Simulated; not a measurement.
# Single-point calculation, with input and output: Na3TlCl4

- system: Na3TlCl4 (8 atoms in the cell)
- method: DFT PBE, scalar-relativistic, plane waves, PAW, no spin polarisation

The structure was made by a generator, so it may or may not be a known phase. Figures and captions count atoms from 1; the log counts them from 0 in places.

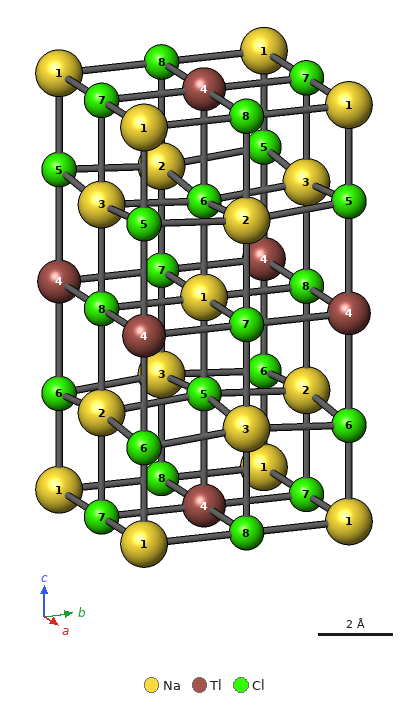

The structure (ball-and-stick view of the cell 2 times as large as that of the calculation, set on its symmetry axes, seen slightly off an axis; atoms are numbered from 1 in the order of the input).

The input
```yaml
crystal:
  lattice:
    - [-3.0253192, 3.0253192, 5.891048]
    - [3.0253192, -3.0253192, 5.891048]
    - [3.0253192, 3.0253192, -5.891048]
  atoms:
    - { symbol: Na, position: [0.0, 0.0, 0.0] }
    - { symbol: Na, position: [0.25, 0.75, 0.5] }
    - { symbol: Na, position: [0.75, 0.25, 0.5] }
    - { symbol: Tl, position: [0.5, 0.5, 0.0] }
    - { symbol: Cl, position: [0.76882, 0.76882, 0.0] }
    - { symbol: Cl, position: [0.23118, 0.23118, 0.0] }
    - { symbol: Cl, position: [0.0, 0.5, 0.5] }
    - { symbol: Cl, position: [0.5, 0.0, 0.5] }
basis:
  ecutwfc: 420
kpoints:
  mp_grid: { grid: [6, 6, 6] }
  band_path: { path: [VBM, CBM], npoints: 2 }
hamiltonian:
  xc: pbe
scf:
  occupations: { method: gaussian, width: 0.02 }
output:
  forces: false
  stress: false
  eigenvalues: true
checkpoint:
  read: start.run
  write: ck
  compress: false
  write_wavefunctions: false
  write_every: 100000
```

Machine: 4 threads of Intel Xeon @ 2.50GHz (Skylake/Cascade Lake), 128 GiB of memory available, shared host.

Run as:
```bash
dft run input.yaml --threads 4 --pin off --max-ram 8192MiB --backend cpu --events-out ev --progress --plain --runs-dir out
```

The program's output
```
Warning: checkpoint.read: basis.xc_grid differs: saved 2, current 1 (points along each axis for each point of the dense box; where the key is left out runs that use forces, runs that use the stress, dielectric runs by a finite field, finite-displacement phonons, runs of phonons.displacement_patterns under a GGA or a meta-GGA, phonons by method: dfpt, dielectric runs by the response, runs on support functions, runs on PAW files under a meta-GGA or a hybrid on one, runs at kind: all_electron or under a hybrid on a GGA, runs under a text's formulas of a gradient, and runs on PAW files that evaluate rPW86 or Becke's exchange or LYP's correlation can take a finer level, which can go by the root key accuracy; a number is taken as typed: the saved number, typed, holds this deck to the state's level, where the deck is accepted there); the SCF iterates at this deck's level from the saved density; a trajectory continued from that state goes on on another energy surface; basis.xc_grid: 2, typed and accepted, keeps it on the saved one
Engine: dft, x86_64-unknown-linux-gnu
Pseudopotentials: kind: paw
Pseudopotential: Na, paw, valence charge 9, recommended cutoff 420 eV (normal), Na.paw
Pseudopotential: Tl, paw, valence charge 13, recommended cutoff 420 eV (normal), Tl.paw
Pseudopotential: Cl, paw, valence charge 7, recommended cutoff 420 eV (normal), Cl.paw
Functional definition: PBE
  parameter kappa = 0.804
  parameter beta = 0.06672455060314922
  exchange = pbe_x(kappa = kappa, mu = beta*pi^2/3)
  correlation = pbe_c(beta = beta)
Crystal: 8 atoms, lattice volume = 215.673 Å³
Basis set: ecut = 420 eV, 4235 PW (Γ)
Bands: 42, of which v1, the nominal top of the filled ones, is band 34 counted from 1 (33 counted from 0)
Symmetry: 16 space group operations
Space group: I4/mmm (ITA 139), of the structure as read, at distance tolerance 6.0e-5 Å
k-points: 30 of 216
Non-local potential: Na, projectors of the file, l = 0: 3, l = 1: 2, l = 2: 1
Non-local potential: Tl, projectors of the file, l = 0: 2, l = 1: 2, l = 2: 2, l = 3: 1
Non-local potential: Cl, projectors of the file, l = 0: 2, l = 1: 2, l = 2: 2
PAW form: soft (Blöchl's): semilocal exchange-correlation on the pseudo side does not see the compensation charge
PAW one-centre angular grid: Na, 110 points (default); XC on 64 Gauss nodes
PAW one-centre angular grid: Tl, 590 points (default); XC on 64 Gauss nodes
PAW one-centre angular grid: Cl, 110 points (default); XC on 64 Gauss nodes
Initial density: read from a saved state, or passed on in memory by an earlier SCF of this step, an earlier step, the calling program or the single point that the run made first
Initial wavefunctions: pseudopotential atomic-orbital guess
Functional: x = pbe(κ = 0.804, μ = 0.2195149727645171), c = pbe(β = 0.06672455060314922)
iter 1 solved again at ethr=8.59e-8 eV; its pass at ethr=3.10e-3 eV (dr2=5.84e-5 eV) is discarded
SCF iter   1: F=—  HF=-20233.993235 eV  |F-HF|=—  |Δ(HF+E_count)|=         —  Δρ=6.54e-6  dr2=8.87e-8  ethr=8.59e-8  ⟨swp⟩=3.7  Hψ=9042  notcnv=0
preconditioner: auto → Resta (q_TF=auto, 2.251 Å⁻¹)  ε∞=3.0  [insulator: Δε(μ)=3.177 eV  Ē_g=11.948 eV  σ=0.020 eV  W_gap=1.00  n_scr=36 (ndim 8)  ℏωp=16.8 eV  f_vac=0.072  D(μ)=0.00/eV (n_scr^D=0)  ε∞_Penn≈3.0]
SCF iter   2: F=-20233.993235 eV  HF=-20233.993235 eV  |F-HF|=1.41e-8  |Δ(HF+E_count)|=   3.41e-8  Δρ=2.64e-6  dr2=2.12e-8  ethr=1.30e-10  ⟨swp⟩=5.4  Hψ=3535  notcnv=0
SCF 1 converged in 2 iterations: F = -20233.993235 eV  dr2 = 2.12e-8
  greatest PAW one-centre occupation: 0.999 electrons in one spin orbital (limit 2), on the Na atom at site 0 (counted from 0), in its partial waves of l = 0
NSCF: frozen V_eff on 30 k-points
NSCF: frozen V_eff on 30 k-points
NSCF: frozen V_eff on 30 k-points
NSCF: frozen V_eff on 6 k-points
NSCF: frozen V_eff on 7 k-points
NSCF: frozen V_eff on 7 k-points
NSCF: frozen V_eff on 7 k-points
NSCF: frozen V_eff on 7 k-points
NSCF: frozen V_eff on 3 k-points
SCF converged after 2 iterations
Free energy (F): -20233.993235 eV
Harris-Foulkes:  -20233.993235 eV  (|F-HF|=1.41e-8)
Internal energy: -20233.993235 eV  (E = F + TS)
E sigma→0 (E₀):  -20233.993235 eV
Fermi energy:    4.583405 eV
--- Per-component energies (eV) ---
  E_band       = -807.869082
  E_kinetic    = 1339.628347
  E_local      = -6101.151389  (includes V_loc(G=0)·N_el)
  E_nonlocal   = 776.658152
  E_hartree    = 2168.220644
  E_xc         = -778.975004
  E_vxc        = -783.539576  (∫ρ·V_xc dr)
  E_paw        = -13588.341339  (= ΣΔE_a)
  E_vpaw       = -375.908330  (= ΣTr[D̂ρ^β])
  E_aug_tail   = 0.000306  (compensation charges beyond the density's cutoff)
  E_ewald      = -4050.032952
  E_smearing   = -0.000000  (= −TS)
  E_closure    = 0.000000  (closes the sum)
  Σ components = -20233.993235   (vs F -20233.993235, Δ=0.00e0)
--- Band table (eV; the first three rows and the last of 30) ---
  k-point 0: bands = ["-48.4606", "-48.4605", "-48.0816", "-20.3756", "-20.3756", "-20.3718", "-20.3718", "-20.3683", "-20.3682", "-20.0043", "-20.0043", "-19.9872", "-11.4889", "-11.2709", "-11.2257", "-11.1984", "-6.9355", "-6.9355", "-6.9117", "-6.9054", "-6.8198", "-1.2833", "-0.4991", "-0.3446", "-0.3446", "0.0674", "0.0674", "0.2794", "0.3197", "0.3197", "0.8256", "0.8931", "0.8931", "0.9462", "6.1719", "7.8203", "8.6235", "8.7880", "8.7880", "8.9806", "9.0175", "10.0317"]
  k-point 1: bands = ["-48.4606", "-48.4605", "-48.0816", "-20.3761", "-20.3745", "-20.3732", "-20.3716", "-20.3684", "-20.3681", "-20.0045", "-20.0045", "-19.9872", "-11.4515", "-11.2725", "-11.2225", "-11.2079", "-6.9366", "-6.9362", "-6.9198", "-6.9136", "-6.8672", "-1.8667", "-0.4091", "-0.1785", "-0.0910", "0.0676", "0.2169", "0.2629", "0.3854", "0.4916", "0.5290", "0.7586", "0.8828", "1.4450", "6.5661", "7.4731", "8.0708", "8.3554", "8.9245", "9.2218", "9.5607", "9.8354"]
  k-point 2: bands = ["-48.4606", "-48.4605", "-48.0816", "-20.3770", "-20.3760", "-20.3723", "-20.3713", "-20.3686", "-20.3679", "-20.0048", "-20.0048", "-19.9872", "-11.3630", "-11.2758", "-11.2284", "-11.2268", "-6.9572", "-6.9504", "-6.9388", "-6.9377", "-6.9175", "-2.4698", "-0.4293", "-0.2164", "-0.1561", "0.0670", "0.4709", "0.4712", "0.5614", "0.6229", "0.6743", "0.7038", "0.8392", "2.3811", "6.8429", "6.8611", "7.0102", "7.9944", "9.3443", "9.6396", "9.7453", "9.9513"]
  k-point 29: bands = ["-48.4606", "-48.4605", "-48.0816", "-20.3757", "-20.3757", "-20.3718", "-20.3718", "-20.3691", "-20.3674", "-20.0043", "-20.0043", "-19.9873", "-11.3930", "-11.2992", "-11.2800", "-11.2164", "-6.9348", "-6.9348", "-6.9116", "-6.9094", "-6.8199", "-1.3912", "-0.5879", "-0.5879", "0.0001", "0.2588", "0.2777", "0.2777", "0.4017", "0.6462", "0.6462", "0.6473", "0.6473", "0.9837", "6.7401", "7.8450", "7.8883", "8.6228", "9.1538", "9.1538", "9.1546", "9.1546"]
```

Summary

- outcome: converged
- space group (tolerance 0.01 Å): I4/mmm (139)
- electrons treated: 68
- free energy: −20233.9932 eV
- Fermi energy: 4.583 eV
- gap on the k-point mesh: 3.18 eV
- gap on the band path: 3.18 eV
- wall time: 12 s (CPU time 42 s)
- peak memory: 0.7 GiB

Notes

Spin–orbit coupling is left out, which matters for Tl.
